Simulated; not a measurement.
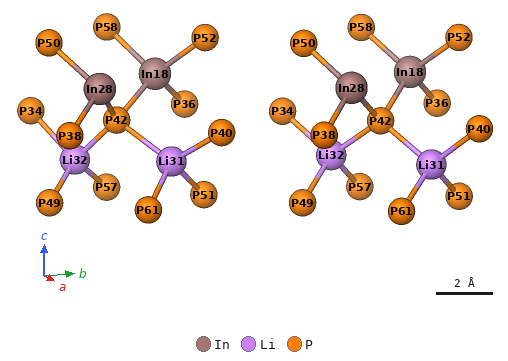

Two geometries of a defect cell of composition In30Li2P32, drawn at one scale. One is the start of a relaxation, the other its converged end. Style: ball-and-stick. Shown: the atoms within 4.2 Å of the atom that moves most (axes of the cell of the calculation (origin shifted)), slightly off an axis.

Method: DFT, PBEsol, PAW, plane waves. Settings: plane-wave cutoff 420 eV; k-point mesh 1 × 1 × 1; mesh shifted by (0.25, 0.25, 0.25); collinear spin; atoms relaxed in a fixed cell; force threshold 0.03 eV/Å; at most 80 steps.

Question: Which one is relaxed?

Answer: The left one is the relaxed one. The atom that moves furthest is P42 (0.41 Å along [−1 −1 0]). Largest moves by element: P 0.41 Å, Li 0.25 Å, In 0.14 Å. The lattice vectors keep their values. Among the contacts that change: Li32–P57 2.562 → 2.434 Å, Li32–P42 2.488 → 2.372 Å, In28–P50 2.489 → 2.592 Å, Li31–P42 2.568 → 2.663 Å. Among the angles between lasting bonds that change: P34–Li32–P42 110.2° → 96.0°, In28–P42–Li32 108.2° → 121.7°, In28–P42–Li31 109.5° → 97.8°. The energy falls by 0.776 eV per cell of the calculation in 4 geometry steps. Largest force component: 0.97 eV/Å at the start, 0.018 eV/Å at the end. The program noted that the starting moments weren't kept.

Timing: the PBEsol relaxation behind this (64 atoms in its input) needed 9.1 s of wall time on one NVIDIA GB200 GPU, with 8 threads of Arm Neoverse V2. Command: `dft run in.yaml --threads 8 --pin off --max-ram 118750MiB --runs-dir r --events-out ev --progress --plain --backend cuda --devices 0, --max-vram 170GiB`. The host was shared with other jobs. The program was a development build.
